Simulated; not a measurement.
# Nudged elastic band of GeSiH5ClF2

- system: GeSiH5ClF2
- method: RHF/def2-SVP

The run did not end well. One setting was made poor on purpose. It belongs to a series of runs on one base structure; here: band between the two ends.

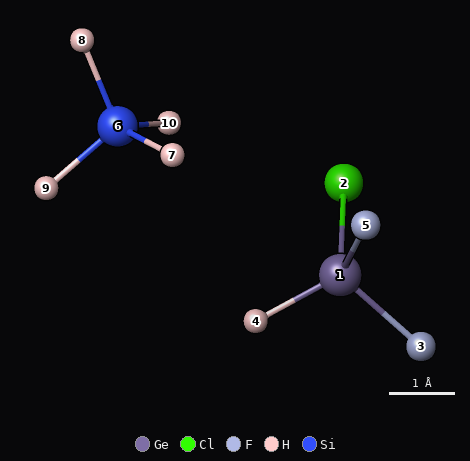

Fig. 1: The input geometry (ball-and-stick view, seen at a tilt; atoms are numbered from 1 in the order of the input). Sticks mark near contacts. Bond lengths as drawn: Cl–Ge 2.12 Å, F–Ge 1.70 Å, Ge–H 1.51 Å and H–Si 1.48 Å.

Outcome:

- outcome: not converged
- highest image above the start (band not converged): 4.511 eV
- highest image above the end: 3.887 eV
- hardware: 2 threads of Arm Neoverse V2, 24 GiB of memory available, shared host
- wall time: 33 s (CPU time 63 s)
- peak memory: 0.3 GiB

What went wrong:

The run did not converge: “NEB band did not converge after 3 iterations: max|band force component| = 6.96e0 eV/Å (threshold 3.0e-2); raise `neb.max_iterations` in a new run, which can start from the last band evaluated (`neb.initial_path`, with `crystal.atoms` and `neb.final_atoms` set to its first and last images), add images, or start from endpoints closer to local minima …” Its last values aren't those of a finished run. A deliberately poor setting: few iterations.

Input:
```yaml
crystal:
  periodic: [false, false, false]
  atoms:
    - { symbol: Ge, position_ang: [0.961854, 0.040759, -0.098618] }
    - { symbol: Cl, position_ang: [1.71016, -0.018818, 1.880891] }
    - { symbol: F, position_ang: [2.281037, -0.079973, -1.1654] }
    - { symbol: H, position_ang: [0.14328, 1.266694, -0.409043] }
    - { symbol: F, position_ang: [0.049643, -1.36967, -0.364447] }
    - { symbol: Si, position_ang: [-3.570557, 0.006606, 1.387478] }
    - { symbol: H, position_ang: [-3.635337, -0.880753, 0.20501] }
    - { symbol: H, position_ang: [-4.477189, -0.492706, 2.445347] }
    - { symbol: H, position_ang: [-3.97028, 1.379465, 0.99671] }
    - { symbol: H, position_ang: [-2.18051, 0.042297, 1.903772] }
basis:
  gaussian: { orbitals: def2-SVP }
hamiltonian:
  xc: hf
neb:
  order_check: false
  images: 5
  f_tol: 0.03
  max_iterations: 3
  final_atoms:
    - { symbol: Ge, position_ang: [-0.66501782, -0.14945302, -0.41921289] }
    - { symbol: Cl, position_ang: [-0.03016607, 1.14339046, 3.20018703] }
    - { symbol: F, position_ang: [0.5626684, -0.70274249, 0.67811147] }
    - { symbol: H, position_ang: [-0.07992365, 1.07786763, -1.10534255] }
    - { symbol: F, position_ang: [-0.69733793, -1.4027579, -1.59973804] }
    - { symbol: Si, position_ang: [-2.79224614, -0.08170704, 0.70742788] }
    - { symbol: H, position_ang: [-3.82399498, -0.39842234, -0.30365478] }
    - { symbol: H, position_ang: [-2.78013803, -1.09662379, 1.77888229] }
    - { symbol: H, position_ang: [-3.00685395, 1.27549915, 1.24683153] }
    - { symbol: H, position_ang: [0.62511117, 0.22885033, 2.59820805] }
  initial_path:
    images:
      - { positions_ang: [[0.961854, 0.040759, -0.098618], [1.71016, -0.018818, 1.880891], [2.281037, -0.079973, -1.1654], [0.14328, 1.266694, -0.409043], [0.049643, -1.36967, -0.364447], [-3.570557, 0.006606, 1.387478], [-3.635337, -0.880753, 0.20501], [-4.477189, -0.492706, 2.445347], [-3.97028, 1.379465, 0.99671], [-2.18051, 0.042297, 1.903772]] }
      - { positions_ang: [[0.64080885, 0.02576008, -0.06656037], [1.14132831, -0.01339587, 2.10977719], [2.04796862, -0.05642883, -0.96522997], [-0.14731035, 1.26526263, -0.44538786], [-0.23282116, -1.37082429, -0.42943641], [-3.20586527, 0.00563941, 1.20009044], [-3.51315339, -0.88872725, 0.13718484], [-3.8268976, -0.47317924, 2.36929845], [-3.65386948, 1.37110022, 0.90476569], [-1.93808753, 0.02869413, 1.967198]] }
      - { positions_ang: [[0.31976369, 0.01076117, -0.03450275], [0.57249663, -0.00797374, 2.33866338], [1.81490025, -0.03288467, -0.76505994], [-0.43790069, 1.26383126, -0.48173271], [-0.51528533, -1.37197858, -0.49442582], [-2.84117354, 0.00467283, 1.01270288], [-3.39096979, -0.8967015, 0.06935968], [-3.17660619, -0.45365247, 2.29324991], [-3.33745896, 1.36273544, 0.81282138], [-1.69566506, 0.01509126, 2.030624]] }
      - { positions_ang: [[-0.00128146, -0.00423775, -0.00244512], [0.00366494, -0.00255161, 2.56754956], [1.58183187, -0.0093405, -0.56488991], [-0.72849104, 1.26239989, -0.51807757], [-0.79774949, -1.37313287, -0.55941523], [-2.47648182, 0.00370624, 0.82531532], [-3.26878618, -0.90467574, 0.00153452], [-2.52631479, -0.43412571, 2.21720136], [-3.02104844, 1.35437066, 0.72087707], [-1.45324259, 0.00148839, 2.09405]] }
      - { positions_ang: [[-0.22252692, -0.05264284, -0.14136771], [-0.00761206, 0.37942908, 2.77842872], [1.24211071, -0.24047449, -0.15055612], [-0.51230191, 1.20088914, -0.71383256], [-0.76427897, -1.38300788, -0.9061895], [-2.58173659, -0.02476485, 0.78601951], [-3.45385578, -0.73592461, -0.10019525], [-2.61092253, -0.6549584, 2.07109501], [-3.01631695, 1.32808016, 0.89619522], [-0.760458, 0.07727571, 2.26210269]] }
      - { positions_ang: [[-0.44377237, -0.10104793, -0.2802903], [-0.01888907, 0.76140977, 2.98930788], [0.90238956, -0.47160849, 0.26377768], [-0.29611278, 1.13937839, -0.90958756], [-0.73080845, -1.39288289, -1.25296377], [-2.68699136, -0.05323595, 0.74672369], [-3.63892538, -0.56717348, -0.20192501], [-2.69553028, -0.87579109, 1.92498865], [-3.01158545, 1.30178966, 1.07151338], [-0.06767341, 0.15306302, 2.43015537]] }
      - { positions_ang: [[-0.66501782, -0.14945302, -0.41921289], [-0.03016607, 1.14339046, 3.20018703], [0.5626684, -0.70274249, 0.67811147], [-0.07992365, 1.07786763, -1.10534255], [-0.69733793, -1.4027579, -1.59973804], [-2.79224614, -0.08170704, 0.70742788], [-3.82399498, -0.39842234, -0.30365478], [-2.78013803, -1.09662379, 1.77888229], [-3.00685395, 1.27549915, 1.24683153], [0.62511117, 0.22885033, 2.59820805]] }
```

Launched with:
```bash
dft run input.yaml --threads 2 --pin off --max-ram 3072MiB --backend cpu --events-out ev --progress --plain --runs-dir out
```

Output:
```
Engine: dft, aarch64-unknown-linux-gnu
Functional definition: HF
  exchange = exact_x
  correlation = 0
1235 factors; integrals over basis functions are off by at most 2.9e-4 eV
mean field evaluation 1: about -82311.9362 eV, gradient 3.8e1 eV
mean field evaluation 2: about -82311.9730 eV, gradient 3.8e1 eV
mean field evaluation 4: about -82315.1341 eV, gradient 2.7e0 eV
mean field evaluation 8: about -82315.1710 eV, gradient 1.4e-4 eV
mean field -82315.17102654 eV, -3025.0267399984 hartree, gradient 1.4e-5 eV, S^2 0.000000; 0 other end points of the search recorded, 0 dependent functions left out
the calculation of the forces begins
reference -82315.17102654 eV, -3025.0267399984 hartree; 43, 43 occupied and 78, 78 virtual orbitals, 1235 factors
1239 factors; integrals over basis functions are off by at most 6.3e-4 eV
mean field evaluation 16: about -82314.5395 eV, gradient 7.5e-1 eV
mean field -82314.54663074 eV, -3025.0037938762 hartree, gradient 9.6e-6 eV, S^2 0.000000; 0 other end points of the search recorded, 0 dependent functions left out
[... from here on the field's lines of each further geometry are left out, up to the last ...]
NEB iter   1: max|band force component| = 4.655e1 eV/Å  barrier→ = 11.8788 eV  barrier← = 11.2544 eV  Δτ_max = 0.2000 Å  (243 SCF iters)
NEB iter   2: max|band force component| = 1.197e1 eV/Å  barrier→ = 5.0192 eV  barrier← = 4.3948 eV  Δτ_max = 0.2000 Å  (183 SCF iters)
the calculation of the forces begins
reference -82313.15804526 eV, -3024.9527643009 hartree; 43, 43 occupied and 78, 78 virtual orbitals, 1242 factors
these checks for a lower state are left out or cut short: starts, cluster_reference, orbital_swaps, neighbouring_geometries, increment
1238 factors; integrals over basis functions are off by at most 7.4e-4 eV
mean field -82313.45801570 eV, -3024.9637880114 hartree, gradient 3.7e-5 eV, S^2 0.000000; 0 other end points of the search recorded, 0 dependent functions left out
the calculation of the forces begins
reference -82313.45801570 eV, -3024.9637880114 hartree; 43, 43 occupied and 78, 78 virtual orbitals, 1238 factors
NEB iter   3: max|band force component| = 6.957e0 eV/Å  barrier→ = 4.5110 eV  barrier← = 3.8866 eV  Δτ_max = 0.2000 Å  (163 SCF iters)
```

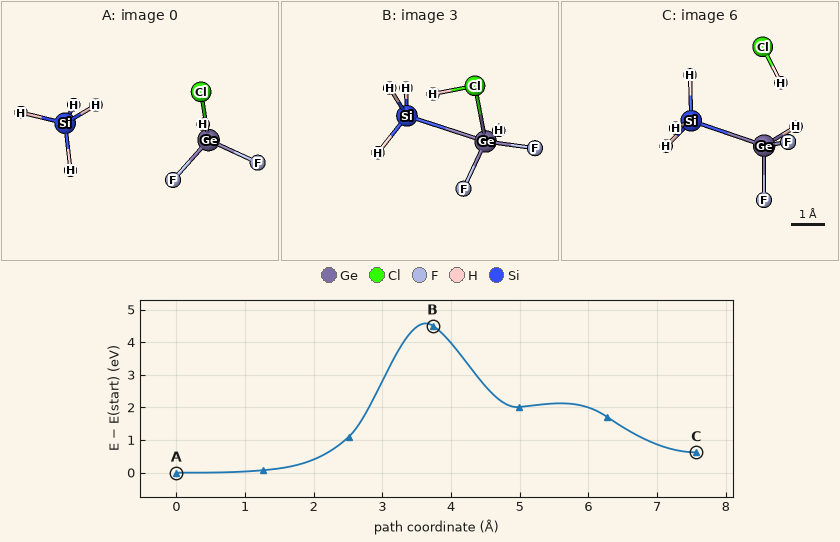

Fig. 2: Images of the last band (counted from 0; ball-and-stick, seen at a tilt) above the energy along the path; the line is a cubic interpolation that uses the forces. The highest image is number 3, 4.511 eV above the start and 3.887 eV above the end; the end lies 0.624 eV above the start. The path is 7.57 Å long. The band had not converged after 3 iterations.

```
Unfinished report: {"positions_ang":[[-0.16537199690055068,0.05133042818274396,-0.055436217385626554],[0.2153007595749892,-0.07176816747258753,2.3487531582199583],[1.54252128672856,-0.0007684607677758293,-0.19187433538114212],[-0.44313846809934704,1.366715815379083,-0.7340513360144514],[-0.48782325356245904,-1.4978841276879284,-0.6971599751221175],[-2.6530610255204086,0.06097906662030315,0.8463693336773603],[-3.4493178245920726,-0.9581836730611413,0.15626327817491026],[-2.6699713352692664,-0.3262022848010553,2.3114741111756527],[-3.2561014966339474,1.4145227664906304,0.8062424739470648],[-1.320935645725497,-0.14484036288227206,1.9911195087083908]],"unchecked":["starts","cluster_reference","orbital_swaps","neighbouring_geometries","increment"],"mean_field":{"relativity":"none","state":{"energy":{"ev":-82310.66003910996,"hartree":-3024.860964268063},"converged":true,"gradient_ev":0.000041804199904959565,"stability":{"kind":"minimum","curvature_ev":27.95485970082781},"curvature_floor_ev":0.00030000000000000003,"spin_squared":-2.842170943040401e-14},"others":[],"fillings":{"estimated":0,"unestimated":0,"tried":0,"untried":0,"excluded_magnetic_sites":0},"n_dropped_functions":0,"n_trapped_functions":0,"passes":{"evaluations":4,"products":30},"factors":{"origin":"Cholesky decomposition","count":1241,"bound_ev":0.0016422487570797507},"gradient_stop_ev":0.00009,"reference_kind":"stationary","symmetry":{"irreps":["A"],"axes":[[0.999952336411708,-0.005362857819775537,-0.00815871685812714],[0.005316093815275366,0.9999693797232092,-0.005742713864325401],[0.008189264393912718,0.005699067641746021,0.9999502270496774]],"occupied":[{"A":43},{"A":43}]},"held":{"pivots":1235,"left_out":0,"joined":6},"density_repulsion":{"missed_ev":0.000014151094612829938,"excess_ev":0.0,"most_excess_ev":0.0002322,"are_drawn_again":false,"n_first_factors":1241,"energy_change_ev":0.0,"n_dropped_ends":0}},"factors":{"origin":"Cholesky decomposition","count":1241,"bound_ev":0.0016422487570797507},"n_frozen":0,"n_occupied":[43,43],"n_virtual":[78,78],"reference":{"ev":-82310.66003910996,"hartree":-3024.860964268063},"total":{"ev":-82310.66003910996,"hartree":-3024.860964268063},"forces_ev_per_angstrom":[[-1.0937608264434615,0.269959710385273,0.47070024921186526],[-0.8319493656417455,-0.016824855404803444,0.25252725661770553],[0.31957092675873144,-0.12056646448679738,-0.05158564326553897],[0.29370369212825365,0.3185535108492624,-0.49609029797600535],[0.15699934268446733,-0.32013159129590735,-0.41396717889005386],[-0.42999647960070275,0.1953477390514756,-0.8600899108515261],[-0.1990525159742055,-0.12041842416321037,-0.013299906054414883],[0.056958587978135314,0.02269539296779101,0.14423885426820937],[-0.020915144337052764,-0.0585979825424552,0.0320352657425077],[1.7484417824402663,-0.1700170353615265,0.9355313112017456]],"charge_distribution":{"dipole_moment_e_ang":[-0.6873287903324589,0.3747164387128976,0.21652816007195613],"mulliken_charges_e":[1.213239656936981,-0.2972985911355579,-0.5248996912935162,-0.121433262500376,-0.5161911814330598,0.2464842867298067,-0.07834215521643895,-0.10344056893011055,-0.09468669334205204,0.2765682001842916],"lowdin_charges_e":[-0.05428798664228651,0.12086524199401083,-0.10141136274158313,-0.0726459550027434,-0.0779033617077971,0.2641479167133429,-0.07102674489593874,-0.042571424187736184,-0.08096046588525607,0.11579414235598506]},"n_threads":2,"memory_gib":2.556818182580173,"seconds":{"hamiltonian":1.897691319,"orbitals":0.0,"second_order":0.0,"solver_start":0.0,"cycles":0.0,"cycle":0.0,"perturbative":0.0,"full_ci_increment":0.0,"forces":0.0}}
this run last wrote the band of iteration 3 to [file]
Error: NEB band did not converge after 3 iterations: max|band force component| = 6.96e0 eV/Å (threshold 3.0e-2); raise `neb.max_iterations` in a new run, which can start from the last band evaluated (`neb.initial_path`, with `crystal.atoms` and `neb.final_atoms` set to its first and last images), add images, or start from endpoints closer to local minima. Where this run's directory can be resumed (`checkpoint.write`), a resume goes on for up to `neb.max_iterations` more; to start a new run from the last band, take its images' positions from the `neb_iteration` event of iteration 3 (`data.images[].positions_ang`), in the event stream of the run that computed that iteration (not this run's, if it was resumed behind it). With `checkpoint.write`, `steps/00-neb/state/checkpoint.json` in the run directory holds the last saved band, under `neb.evaluated.images[].positions_ang` (a band under a hybrid functional on support functions is neither saved nor resumed: `neb.initial_path` says where its path is): check the last entry of `neb.iterations` there, which is earlier than 3 if that iteration was not saved or its write failed. If the band's step has no `state` directory and holds `state.next`, a write was cut short, and the file is under `state.next` instead (behind a loss of power it can be under `state.prev`)
this run wrote the band of iteration 3 to [file] as well, whether or not its events were kept: a new run's `neb.initial_path` can list its `images[].positions_ang`
a run's events are kept only if it was started with --events-out <file>, and are in that file
```

The last band as extended XYZ (Å, eV, eV/Å):
```
10
Properties=species:S:1:pos:R:3:forces:R:3 image=0 energy=-82315.17103
Ge    0.9619    0.0408   -0.0986    0.0029   0.0001  -0.0064
Cl    1.7102   -0.0188    1.8809   -0.0028  -0.0036  -0.0004
F     2.2810   -0.0800   -1.1654   -0.0066  -0.0013   0.0063
H     0.1433    1.2667   -0.4090    0.0035  -0.0015   0.0013
F     0.0496   -1.3697   -0.3644    0.0037   0.0061   0.0009
Si   -3.5706    0.0066    1.3875    0.0014   0.0016  -0.0014
H    -3.6353   -0.8808    0.2050   -0.0010  -0.0002   0.0024
H    -4.4772   -0.4927    2.4453    0.0047  -0.0002   0.0029
H    -3.9703    1.3795    0.9967   -0.0021  -0.0036   0.0003
H    -2.1805    0.0423    1.9038   -0.0037   0.0028  -0.0058
10
Properties=species:S:1:pos:R:3:forces:R:3 image=1 energy=-82315.09728
Ge    0.6003    0.0334   -0.0162   -0.2186   0.2152   0.0489
Cl    1.1335   -0.0313    2.0313    0.1367  -0.0404  -0.0073
F     2.0200   -0.0452   -0.9343    0.2782  -0.0583  -0.1397
H    -0.2020    1.2434   -0.4187    0.0310   0.0371   0.0498
F    -0.2685   -1.3697   -0.4147    0.0213  -0.1652   0.0176
Si   -3.2083    0.0025    1.3111    0.1022   0.1763  -0.2068
H    -3.3108   -0.8836    0.1379   -0.0308  -0.0939  -0.0465
H    -4.0448   -0.4841    2.4097   -0.2333  -0.0697   0.2019
H    -3.6005    1.3731    0.9040   -0.0743   0.0050   0.0549
H    -1.8069    0.0553    1.7716   -0.0124  -0.0063   0.0273
10
Properties=species:S:1:pos:R:3:forces:R:3 image=2 energy=-82314.07849
Ge    0.2040    0.0298    0.0739    0.5650   0.2914   0.0537
Cl    0.6529   -0.0723    2.1587    0.6795  -0.0503   0.1153
F     1.7835    0.0131   -0.5200    0.6896  -0.0353  -0.6104
H    -0.4671    1.2427   -0.5457   -0.0989  -0.1910   0.3829
F    -0.4689   -1.3970   -0.5639   -0.1158  -0.0454   0.2572
Si   -2.9134    0.0237    1.1552   -0.2428   0.0132   0.7130
H    -3.2769   -0.9161    0.0873    0.1795  -0.0365  -0.1461
H    -3.3564   -0.4376    2.4524   -1.2587  -0.1365   0.5121
H    -3.3115    1.4033    0.8070   -0.0646   0.0098   0.0188
H    -1.5341    0.0044    1.6768   -0.3328   0.1806  -1.2965
10
Properties=species:S:1:pos:R:3:forces:R:3 image=3 energy=-82310.66004
Ge   -0.1654    0.0513   -0.0554   -1.0938   0.2700   0.4707
Cl    0.2153   -0.0718    2.3488   -0.8319  -0.0168   0.2525
F     1.5425   -0.0008   -0.1919    0.3196  -0.1206  -0.0516
H    -0.4431    1.3667   -0.7341    0.2937   0.3186  -0.4961
F    -0.4878   -1.4979   -0.6972    0.1570  -0.3201  -0.4140
Si   -2.6531    0.0610    0.8464   -0.4300   0.1953  -0.8601
H    -3.4493   -0.9582    0.1563   -0.1991  -0.1204  -0.0133
H    -2.6700   -0.3262    2.3115    0.0570   0.0227   0.1442
H    -3.2561    1.4145    0.8062   -0.0209  -0.0586   0.0320
H    -1.3209   -0.1448    1.9911    1.7484  -0.1700   0.9355
10
Properties=species:S:1:pos:R:3:forces:R:3 image=4 energy=-82313.15805
Ge   -0.4031   -0.0026   -0.2905   -2.8665   0.6575  -0.2028
Cl    0.2799    0.1828    2.8655    2.9234   0.8023   1.5394
F     1.1952   -0.1270    0.1127    2.0752  -0.2777   0.8026
H    -0.4539    1.3046   -1.0435    0.1393   0.1438  -0.7659
F    -0.5930   -1.4725   -1.1290    0.0061  -0.4888  -0.8390
Si   -2.6179    0.0063    0.8134    0.1825   0.0585  -0.2351
H    -3.4681   -0.8580   -0.0236   -0.0177  -0.0094  -0.1245
H    -2.6843   -0.4724    2.2000    0.0353  -0.1088   0.2077
H    -3.1091    1.4065    0.7802    0.0949  -0.0449  -0.0193
H    -0.8335   -0.0738    2.4964   -2.5724  -0.7326  -0.3632
10
Properties=species:S:1:pos:R:3:forces:R:3 image=5 energy=-82313.45802
Ge   -0.5647   -0.0833   -0.4203   -2.0109   0.3347  -0.0865
Cl    0.0791    0.7932    3.1249    1.8268   7.0555   5.3826
F     0.8382   -0.3986    0.4168    1.8179  -0.5345   1.2487
H    -0.3119    1.2336   -1.0899    0.0965   0.2684  -0.6894
F    -0.6252   -1.4476   -1.4438   -0.0412  -0.1371  -0.5827
Si   -2.6494   -0.0590    0.8245   -0.1633   0.0705  -0.8330
H    -3.5715   -0.6608   -0.1790   -0.0258   0.0629   0.2062
H    -2.7371   -0.7808    2.0921    0.1716  -0.1681   0.2259
H    -2.9797    1.3717    0.9839   -0.0258   0.0260   0.1280
H    -0.1657   -0.0746    2.4724   -1.6457  -6.9784  -4.9998
10
Properties=species:S:1:pos:R:3:forces:R:3 image=6 energy=-82314.54663
Ge   -0.6650   -0.1495   -0.4192    0.0150  -0.0056  -0.0047
Cl   -0.0302    1.1434    3.2002   -0.0080   0.0088   0.0090
F     0.5627   -0.7027    0.6781   -0.0074   0.0005  -0.0086
H    -0.0799    1.0779   -1.1053   -0.0035  -0.0002   0.0000
F    -0.6973   -1.4028   -1.5997    0.0008   0.0052   0.0122
Si   -2.7922   -0.0817    0.7074    0.0013   0.0044  -0.0037
H    -3.8240   -0.3984   -0.3037   -0.0014   0.0001   0.0036
H    -2.7801   -1.0966    1.7789   -0.0015  -0.0005   0.0011
H    -3.0069    1.2755    1.2468   -0.0007  -0.0029  -0.0001
H     0.6251    0.2288    2.5982    0.0054  -0.0099  -0.0088
```
